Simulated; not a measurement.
**Run report: WSe$_{2}$, single-point calculation (part 1 of 2)**

System: WSe$_{2}$ (P6₃/mmc, 6 atoms in the cell).
Method: independent-particle optics of PBE with spin-orbit coupling bands, plane waves, PAW.

The structure was built on a prototype by a generator. The geometry comes from this level: r2scan-rvv10. Figures and captions count atoms from 1; the log counts them from 0 in places.

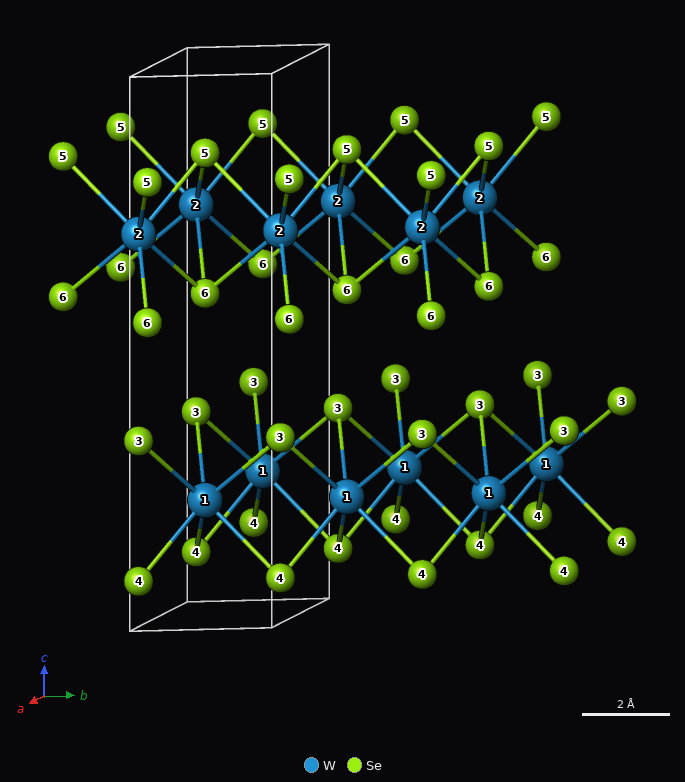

Fig. 1: The structure (ball-and-stick view of the cell of the calculation, repeated 2 × 3 × 1, seen slightly off an axis; bonded neighbours outside the cell are drawn too; atoms are numbered from 1 in the order of the input).

## Input
```yaml
crystal:
  lattice:
    - [3.2996674501, 0.0, 0.0]
    - [-1.6498337251, 2.8575958358, 0.0]
    - [0.0, 0.0, 13.1487008971]
  atoms:
    - { symbol: W, position: [0.3333333333, 0.6666666667, 0.25] }
    - { symbol: W, position: [0.6666666667, 0.3333333333, 0.75] }
    - { symbol: Se, position: [0.6666666667, 0.3333333333, 0.3766602602] }
    - { symbol: Se, position: [0.6666666667, 0.3333333333, 0.1233397398] }
    - { symbol: Se, position: [0.3333333333, 0.6666666667, 0.8766602602] }
    - { symbol: Se, position: [0.3333333333, 0.6666666667, 0.6233397398] }
kpoints:
  mp_grid: { grid: [6, 6, 2] }
hamiltonian:
  xc: pbe
scf:
  occupations: { method: fermi_dirac, width: 0.02 }
  n_extra_bands: 40
magnetization:
  noncollinear: true
  spin_orbit: true
output:
  optics: { e_range: [0, 12], de: 0.05, sigma: 0.1, bands: scf }
  write_density: true
  write_potential: true
  elf: true
  volumetric_format: npy
```

Launched with:
```bash
dft run input.yaml --threads 4 --pin off --max-ram 5529MiB --backend cpu --events-out ev --progress --plain --runs-dir out
```

## The program's output
```
scf.n_extra_bands = 40 over 92 filled bands (N_el = 92.0): the run solves 132 bands
Engine: dft, aarch64-unknown-linux-gnu
Pseudopotentials: kind: paw_fr
Pseudopotential: W, paw_fr, valence charge 14, recommended cutoff 420 eV (normal), W.paw#standard-fr
Pseudopotential: Se, paw_fr, valence charge 16, recommended cutoff 420 eV (normal), Se.paw#standard-fr
Functional definition: PBE
  parameter kappa = 0.804
  parameter beta = 0.06672455060314922
  exchange = pbe_x(kappa = kappa, mu = beta*pi^2/3)
  correlation = pbe_c(beta = beta)
non-collinear run that drives no moment, with spin-orbit: no starting moment large enough to seed its density (crystal.atoms[].spin), no starting occupations that ask for one, no magnetisation constraint and no magnetic field, so the semilocal B_xc is pinned to zero
Crystal: 6 atoms, lattice volume = 123.981 Å³
Basis set: ecut = 420 eV, 2479 PW (Γ)
Bands: 132, of which v1, the nominal top of the filled ones, is band 92 counted from 1 (91 counted from 0)
Symmetry: 24 space group operations + 24 with time reversal
Magnetic group: BNS 194.264 (UNI 1494), of the structure as read, at distance tolerance 5.0e-5 Å
k-points: 14 of 72
Projection manifold: j_resolved (fully-relativistic pseudo-atomic orbitals)
Non-local potential: W, projectors of the file, l = 0: 3, l = 1: 4, l = 2: 4, l = 3: 2
Non-local potential: Se, projectors of the file, l = 0: 2, l = 1: 4, l = 2: 6, l = 3: 2
PAW form: soft (Blöchl's): semilocal exchange-correlation on the pseudo side does not see the compensation charge
PAW one-centre angular grid: W, 590 points (default); XC on 64 Gauss nodes
PAW one-centre angular grid: Se, 590 points (default); XC on 96 Gauss nodes
Initial density: superposition of atomic densities (chi_scale 0.1, normalization cell, long waves kept (reshape's long-wave potential 0.04 eV rms))
Initial wavefunctions: pseudopotential atomic-orbital guess
Functional: x = pbe(κ = 0.804, μ = 0.2195149727645171), c = pbe(β = 0.06672455060314922)
SCF iter   1: F=—  HF=-42700.053790 eV  |F-HF|=—  |Δ(HF+E_count)|=         —  Δρ=3.50e-2  dr2=5.38e0  dr2_m=0.00e0 (ungated)  ethr=3.10e-3  |M|=0.00e0 ∫|m|=0.00e0 μB  |m|>n=0.0e0 m-floor=0.0e0 τ_xc=0.0e0  β_m=0.30  ⟨swp⟩=5.7  Hψ=4016  notcnv=0  defer=274
preconditioner: auto → Resta (q_TF=auto, 2.596 Å⁻¹)  ε∞=3.7  [insulator: Δε(μ)=0.763 eV  Ē_g=12.133 eV  σ=0.020 eV  W_gap=1.00  n_scr=40 (ndim 8)  ℏωp=20.0 eV  f_vac=0.030  D(μ)=0.00/eV (n_scr^D=0)  ε∞_Penn≈3.7]
spin=Noncollinear: Resta preconditioning applied to the charge; magnetization (m_x, m_y, m_z) channels mix plain (no charge-response kernel on spin).
SCF iter   2: F=—  HF=-42699.383483 eV  |F-HF|=—  |Δ(HF+E_count)|=   6.70e-1  Δρ=2.44e-2  dr2=1.28e0  dr2_m=0.00e0 (ungated)  ethr=3.10e-3  |M|=0.00e0 ∫|m|=0.00e0 μB  |m|>n=0.0e0 m-floor=0.0e0 τ_xc=0.0e0  β_m=0.43  ⟨swp⟩=1.9  Hψ=1105  notcnv=0  defer=446
SCF iter   3: F=—  HF=-42699.131892 eV  |F-HF|=—  |Δ(HF+E_count)|=   2.52e-1  Δρ=1.18e-2  dr2=2.27e-1  dr2_m=0.00e0 (ungated)  ethr=1.39e-3  |M|=0.00e0 ∫|m|=0.00e0 μB  |m|>n=0.0e0 m-floor=0.0e0 τ_xc=0.0e0  β_m=0.53  ⟨swp⟩=2.0  Hψ=949  notcnv=0  defer=448
SCF iter   4: F=—  HF=-42699.092545 eV  |F-HF|=—  |Δ(HF+E_count)|=   3.93e-2  Δρ=2.84e-3  dr2=9.59e-3  dr2_m=0.00e0 (ungated)  ethr=2.47e-4  |M|=0.00e0 ∫|m|=0.00e0 μB  |m|>n=0.0e0 m-floor=0.0e0 τ_xc=0.0e0  β_m=0.66  ⟨swp⟩=2.1  Hψ=962  notcnv=0  defer=448
SCF iter   5: F=—  HF=-42699.094296 eV  |F-HF|=—  |Δ(HF+E_count)|=   1.75e-3  Δρ=7.54e-4  dr2=8.57e-4  dr2_m=0.00e0 (ungated)  ethr=1.04e-5  |M|=0.00e0 ∫|m|=0.00e0 μB  |m|>n=0.0e0 m-floor=0.0e0 τ_xc=0.0e0  β_m=0.67  ⟨swp⟩=2.0  Hψ=1028  notcnv=0  defer=448
SCF iter   6: F=—  HF=-42699.094896 eV  |F-HF|=—  |Δ(HF+E_count)|=   5.99e-4  Δρ=3.61e-4  dr2=1.58e-4  dr2_m=0.00e0 (ungated)  ethr=9.32e-7  |M|=0.00e0 ∫|m|=0.00e0 μB  |m|>n=0.0e0 m-floor=0.0e0 τ_xc=0.0e0  β_m=0.84  ⟨swp⟩=2.0  Hψ=1314  notcnv=0  defer=448
SCF iter   7: F=—  HF=-42699.095139 eV  |F-HF|=—  |Δ(HF+E_count)|=   2.43e-4  Δρ=5.68e-5  dr2=3.82e-6  dr2_m=0.00e0 (ungated)  ethr=1.71e-7  |M|=0.00e0 ∫|m|=0.00e0 μB  |m|>n=0.0e0 m-floor=0.0e0 τ_xc=0.0e0  β_m=0.92  ⟨swp⟩=2.1  Hψ=956  notcnv=0  defer=448
SCF iter   8: F=—  HF=-42699.095080 eV  |F-HF|=—  |Δ(HF+E_count)|=   5.87e-5  Δρ=1.81e-5  dr2=3.95e-7  dr2_m=0.00e0 (ungated)  ethr=4.15e-9  |M|=0.00e0 ∫|m|=0.00e0 μB  |m|>n=0.0e0 m-floor=0.0e0 τ_xc=0.0e0  β_m=0.96  ⟨swp⟩=2.1  Hψ=1154  notcnv=0  defer=448
SCF iter   9: F=—  HF=-42699.095082 eV  |F-HF|=—  |Δ(HF+E_count)|=   1.44e-6  Δρ=3.22e-6  dr2=1.14e-8  dr2_m=0.00e0 (ungated)  ethr=4.29e-10  |M|=0.00e0 ∫|m|=0.00e0 μB  |m|>n=0.0e0 m-floor=0.0e0 τ_xc=0.0e0  β_m=0.98  ⟨swp⟩=3.1  Hψ=1386  notcnv=0  defer=448
SCF iter  10: F=—  HF=-42699.095082 eV  |F-HF|=—  |Δ(HF+E_count)|=   2.95e-8  Δρ=2.05e-6  dr2=1.32e-8  dr2_m=0.00e0 (ungated)  ethr=1.24e-11  |M|=0.00e0 ∫|m|=0.00e0 μB  |m|>n=0.0e0 m-floor=0.0e0 τ_xc=0.0e0  β_m=0.83  ⟨swp⟩=2.1  Hψ=1318  notcnv=0  defer=448
SCF iter  11: F=—  HF=-42699.095082 eV  |F-HF|=—  |Δ(HF+E_count)|=  6.98e-10  Δρ=3.87e-7  dr2=4.32e-10  dr2_m=0.00e0 (ungated)  ethr=1.24e-11  |M|=0.00e0 ∫|m|=0.00e0 μB  |m|>n=0.0e0 m-floor=0.0e0 τ_xc=0.0e0  β_m=0.87  ⟨swp⟩=2.0  Hψ=896  notcnv=0  defer=448
SCF iter  12: F=—  HF=-42699.095082 eV  |F-HF|=—  |Δ(HF+E_count)|=  1.75e-10  Δρ=7.13e-8  dr2=1.02e-11  dr2_m=0.00e0 (ungated)  ethr=1.00e-12  |M|=0.00e0 ∫|m|=0.00e0 μB  |m|>n=0.0e0 m-floor=0.0e0 τ_xc=0.0e0  β_m=0.94  ⟨swp⟩=9.9  Hψ=4623  notcnv=0
SCF iter  13: F=-42699.095082 eV  HF=-42699.095082 eV  |F-HF|=7.28e-12  |Δ(HF+E_count)|=  1.46e-11  Δρ=1.55e-8  dr2=4.17e-13  dr2_m=0.00e0 (ungated)  ethr=1.00e-12  |M|=0.00e0 ∫|m|=0.00e0 μB  |m|>n=0.0e0 m-floor=0.0e0 τ_xc=0.0e0  ⟨swp⟩=2.1  Hψ=1341  notcnv=0
SCF 1 converged in 13 iterations: F = -42699.095082 eV  dr2 = 4.17e-13
  greatest PAW one-centre occupation: 1.000 electrons in one spin orbital (limit 2), on the W atom at site 1 (counted from 0), in its partial waves of l = 0
```

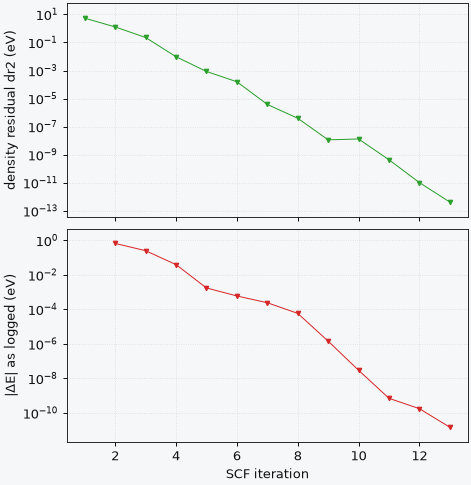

Fig. 2: Convergence of the self-consistent field: density residual dr2 and size of the energy change against the SCF iteration. The residual falls almost steadily, with no more than small rises.

```
Optics k sum: 0 of 14 k-points
Optics k sum: 1 of 14 k-points
Optics k sum: 2 of 14 k-points
Optics k sum: 3 of 14 k-points
Optics k sum: 4 of 14 k-points
Optics k sum: 5 of 14 k-points
Optics k sum: 6 of 14 k-points
Optics k sum: 7 of 14 k-points
Optics k sum: 8 of 14 k-points
Optics k sum: 9 of 14 k-points
Optics k sum: 10 of 14 k-points
Optics k sum: 11 of 14 k-points
Optics k sum: 12 of 14 k-points
Optics k sum: 13 of 14 k-points
Optics k sum: 14 of 14 k-points
Optics k sum: 0 of 14 k-points
Optics k sum: 1 of 14 k-points
Optics k sum: 2 of 14 k-points
Optics k sum: 3 of 14 k-points
Optics k sum: 4 of 14 k-points
Optics k sum: 5 of 14 k-points
Optics k sum: 6 of 14 k-points
Optics k sum: 7 of 14 k-points
Optics k sum: 8 of 14 k-points
Optics k sum: 9 of 14 k-points
Optics k sum: 10 of 14 k-points
Optics k sum: 11 of 14 k-points
Optics k sum: 12 of 14 k-points
Optics k sum: 13 of 14 k-points
Optics k sum: 14 of 14 k-points
SCF converged after 13 iterations
Magnetization: |M| = 0.0000 μB,  M = (+0.0000, +0.0000, +0.0000) μB
Absolute magnetization: 0.0000 μB (∫|m|)
  site 0: m = (+0.0000, +0.0000, +0.0000) μB, |m| = 0.0000 μB  (R = 1.04 Å)
  site 1: m = (+0.0000, +0.0000, +0.0000) μB, |m| = 0.0000 μB  (R = 1.04 Å)
  site 2: m = (+0.0000, +0.0000, +0.0000) μB, |m| = 0.0000 μB  (R = 1.04 Å)
  site 3: m = (+0.0000, +0.0000, +0.0000) μB, |m| = 0.0000 μB  (R = 1.04 Å)
  site 4: m = (+0.0000, +0.0000, +0.0000) μB, |m| = 0.0000 μB  (R = 1.04 Å)
  site 5: m = (+0.0000, +0.0000, +0.0000) μB, |m| = 0.0000 μB  (R = 1.04 Å)
Free energy (F): -42699.095082 eV
Harris-Foulkes:  -42699.095082 eV  (|F-HF|=7.28e-12)
Internal energy: -42699.095082 eV  (E = F + TS)
E sigma→0 (E₀):  -42699.095082 eV
Fermi energy:    13.126629 eV
--- Per-component energies (eV) ---
  E_band       = -1719.957263
  E_kinetic    = 1379.579114
  E_local      = -11757.674487  (includes V_loc(G=0)·N_el)
  E_nonlocal   = -2388.394375
  E_hartree    = 5647.112504
  E_xc         = -952.656244
  E_vxc        = -873.621780  (∫ρ·V_xc dr)
  E_paw        = -24814.094387  (= ΣΔE_a)
  E_vpaw       = 625.931742  (= ΣTr[D̂ρ^β])
  E_aug_tail   = -0.002493  (compensation charges beyond the density's cutoff)
  E_ewald      = -9812.964714
  E_smearing   = -0.000000  (= −TS)
  E_closure    = 0.000000  (closes the sum)
  Σ components = -42699.095082   (vs F -42699.095082, Δ=0.00e0)
--- Band table (eV; the first three rows and the last of 14) ---
```

Cost: the run behind this (6 atoms in its input) took 6.8 min (wall time) on 4 threads of Arm Neoverse V2, with a peak memory of 2.3 GiB. The host was shared, and the program was a development build.
